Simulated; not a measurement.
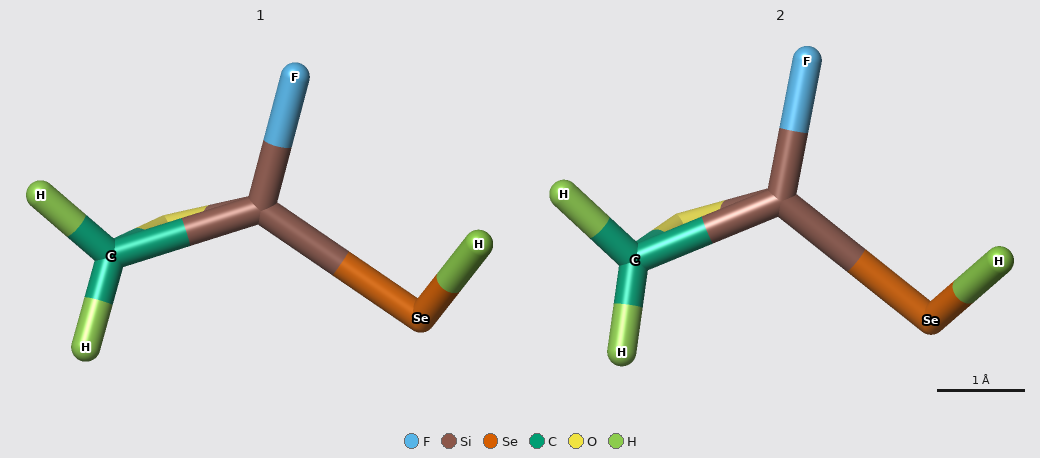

Two geometries of CH3FOSeSi (coarse preliminary run), drawn at one scale. One is the start of a relaxation, the other its converged end. A stick model, seen face on.

Level of theory: RKS PBE-D4/def2-SVP. Set-up: force threshold 0.03 eV/Å; at most 200 steps.

### Which one is relaxed?

Structure 1 is the relaxed one. The start comes from a force field. Over 11 geometry steps the energy falls by 51.7 kJ/mol. Largest force component: 2.6 eV/Å at the start, 0.009 eV/Å at the end. The forces were under the threshold at step 6 (counted from 0), but the run went on from there. The largest move after the best rigid fit is that of the F atom, 0.27 Å. By element the largest moves are F 0.27 Å, H 0.20 Å, Si 0.19 Å, Se 0.13 Å, O 0.12 Å, C 0.07 Å. Some distances before and after: C–O 1.374 → 1.519 Å, O–Si 1.777 → 1.676 Å, H–Se 1.543 → 1.486 Å, C–H 1.150 → 1.108 Å. Bond angles that change, for instance: Se–Si–C 118.2° → 128.2°, H–C–H 122.5° → 113.1°, F–Si–O 109.7° → 119.0°. Cost: 18 s on 4 threads of Arm Neoverse V1, on a shared host.
